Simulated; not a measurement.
Run report: SnH$_{3}$BrO, single-point calculation

System: SnH$_{3}$BrO.
Method: BHLYP/def2-SVPD, RKS, core potentials def2-SVPD.

A bond length was changed on purpose from its optimised value.

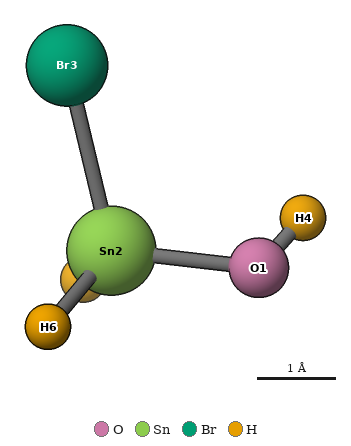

Fig. 1: The structure as given in the input (ball-and-stick view, seen at a tilt; atoms are numbered from 1 in the order of the input). Sticks mark near contacts. Bond lengths as drawn: Br–Sn 2.48 Å, H–O 0.96 Å, H–Sn 1.69 Å and O–Sn 1.95 Å.

Results in brief

- outcome: converged
- total energy: −2865.000980 hartree
- basis functions: 120
- SCF solution under orbital rotations: stable
- HOMO: −9.28 eV
- LUMO: −1.48 eV
- hardware: 1 thread of Arm Neoverse V1, 24 GiB of memory available, shared host
- wall time: 18 s
- peak memory: 0.5 GiB

The input
```yaml
crystal:
  periodic: [false, false, false]
  atoms:
    - {symbol: O, position_ang: [-1.681991, -0.610955, 0.089103]}
    - {symbol: Sn, position_ang: [0.066409, 0.115145, 0.569903]}
    - {symbol: Br, position_ang: [1.574709, -1.813655, 0.962303]}
    - {symbol: H, position_ang: [-1.646791, -1.257355, -0.620297]}
    - {symbol: H, position_ang: [0.926600, 1.252100, -1.122400]}
    - {symbol: H, position_ang: [-0.189291, 0.938845, 2.027603]}
basis:
  gaussian: {orbitals: def2-SVPD}
hamiltonian: {xc: {name: BHLYP}}
output: {orbitals: {seedname: orbitals}}
magnetization: {spin_polarized: false}
accuracy: high
```

Launched with:
```bash
dft run in.yaml --threads 1 --pin off --max-ram 2610MiB --events-out events.jsonl --progress --plain --runs-dir runs
```

What the program printed
```
Functional definition: BHLYP
  name "BHLYP"
  parameter a = 0.5
  exchange = (1 - a)*b88_x + a*exact_x
  correlation = lyp_c
2454 factors; integrals over basis functions are off by at most 4.6e-9 eV
mean field evaluation 1: about -77955.9937 eV, gradient 4.9e1 eV
mean field evaluation 2: about -77948.4119 eV, gradient 7.9e1 eV
mean field evaluation 4: about -77960.4966 eV, gradient 2.8e0 eV
mean field evaluation 8: about -77960.6481 eV, gradient 2.4e-1 eV
mean field evaluation 16: about -77960.6482 eV, gradient 4.5e-5 eV
mean field -77960.64824100 eV, -2865.0009792314 hartree, gradient 3.2e-8 eV, S^2 0.000000; 0 other end points of the search recorded, 0 dependent functions left out
reference -77960.64826851 eV, -2865.0009802424 hartree; 34, 34 occupied and 86, 86 virtual orbitals, 2454 factors
Total energy: -77960.64826851 eV, -2865.0009802424 hartree
```

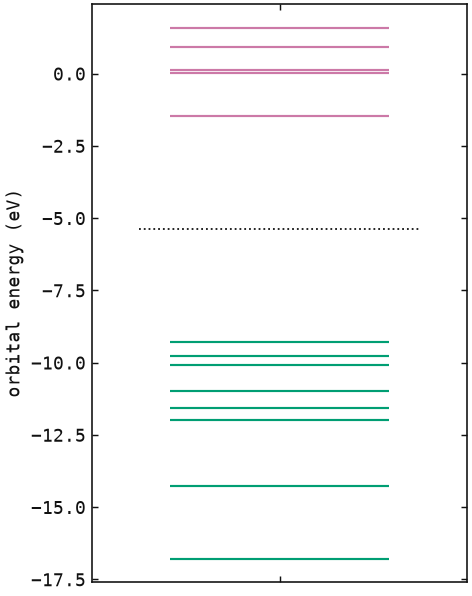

Fig. 2: Orbital energies near the frontier; the dotted line parts filled from empty levels, and levels within 0.02 eV of each other stand side by side. Highest filled −9.28 eV, lowest empty −1.48 eV, 7.80 eV apart.
